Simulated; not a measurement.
System: NaLaMnMoO$_{6}$.

Input

```
crystal:
  lattice:
    - [-2.72294, 2.72294, 3.89889]
    - [2.72294, -2.72294, 3.89889]
    - [2.72294, 2.72294, -3.89889]
  atoms:
    - { symbol: Na, position: [0.25, 0.75, 0.5] }
    - { symbol: La, position: [0.75, 0.25, 0.5] }
    - { symbol: Mn, position: [0.5, 0.5, 0.0], spin: 4.0 }
    - { symbol: Mo, position: [0.0, 0.0, 0.0], spin: 1.0 }
    - { symbol: O, position: [0.20766, 0.29607, 0.50371] }
    - { symbol: O, position: [0.29605, 0.79234, 0.08841] }
    - { symbol: O, position: [0.79236, 0.70395, 0.49629] }
    - { symbol: O, position: [0.70393, 0.20764, 0.91159] }
    - { symbol: O, position: [0.25194, 0.25194, 0.0] }
    - { symbol: O, position: [0.74806, 0.74806, 0.0] }
hamiltonian:
  xc: pbe
  pseudopotentials: { kind: paw }
magnetization:
  spin_polarized: true
kpoints:
  mp_grid: { grid: [7, 7, 7] }
scf:
  occupations: { method: fermi_dirac, width: 0.05 }
  n_extra_bands: 25
output:
  forces: true
  stress: true
  eigenvalues: true
  dos: { projected: true, de: 0.05, nscf_kmesh: { grid: [11, 11, 11] } }
  write_density: true
  write_potential: true
  elf: true
  volumetric_format: npy
```

Command:

```sh
dft run input.yaml --threads 8 --pin off --max-ram 20480MiB --backend cpu --events-out ev --progress --plain --runs-dir out
```

Below, planes, directions and counts refer to the conventional cell (a = 5.45 Å, b = 5.45 Å, c = 7.80 Å, α = 90.00°, β = 90.00°, γ = 90.00°).

Space group I-4; a generated structure, not necessarily the stable one; the program warned that a starting moment wasn't kept; spin-polarised.

Method: Kohn-Sham DFT of a periodic cell, PBE, built-in PAW.

> What will maps of the valence pseudo-density, electron localisation function and spin density show?

Mn–O (1.93 Å): ρ at the midpoint is about 0.68 e/Å³; the ELF peaks at about 0.85 in the valence shell of O, 0.6 Å from its nucleus, and is about 0.20 at the midpoint; no shared electron pair shows on this line.
Mo–O (1.96 Å): the density is about 0.9 e/Å³ at the midpoint; the ELF peaks at about 0.80 in the valence shell of O, 0.6 Å from its nucleus, and drops to about 0.20 between the two atoms (no localised pair shows between them).
Na–O (2.72 Å): ρ at the midpoint is about 0.08 e/Å³, with its minimum of 0.06 e/Å³ about 1.2 Å from Na; the ELF is about 0.10 at the midpoint; no shared electron pair shows on this line.
La–O (2.72 Å): ρ at the midpoint is about 0.23 e/Å³; the ELF is about 0.15 at the midpoint: no localised pair shows between them.
The largest spin moments sit on Mn: +2.2 μB (×2) in one cell of 20 atoms, with smaller moments on other sites: Mo (up to −0.37 μB): parallel moments on the main sites in this solution. The cell of the calculation (10 atoms) carries 2.0 μB of net spin moment.

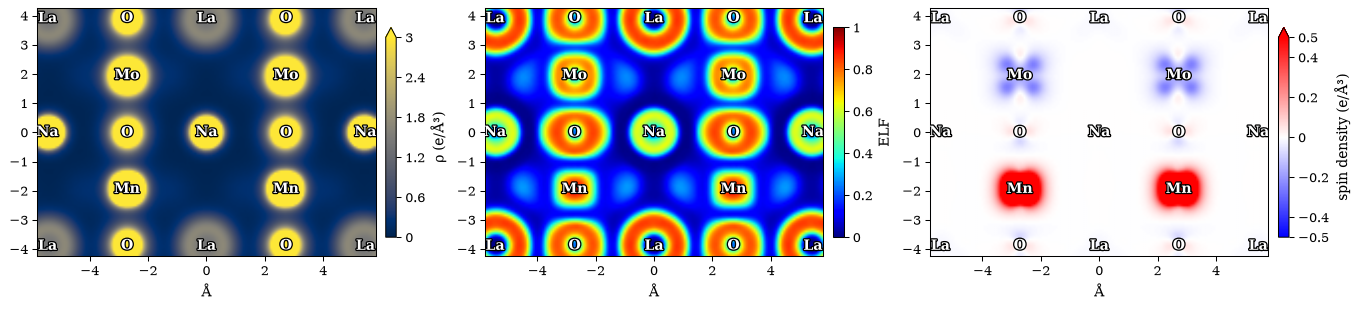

Computed valence pseudo-density, electron localisation function and spin density on the (100) plane of the conventional cell, in this order. 

Core electrons are frozen (PAW), and the valence fields are smoothed inside the atomic spheres.

Timing: the run behind this (10 atoms in its input) took 80 s on 8 threads of Arm Neoverse V1, with a peak memory of 1.7 GiB. The host was shared with other jobs. The program was a development build.
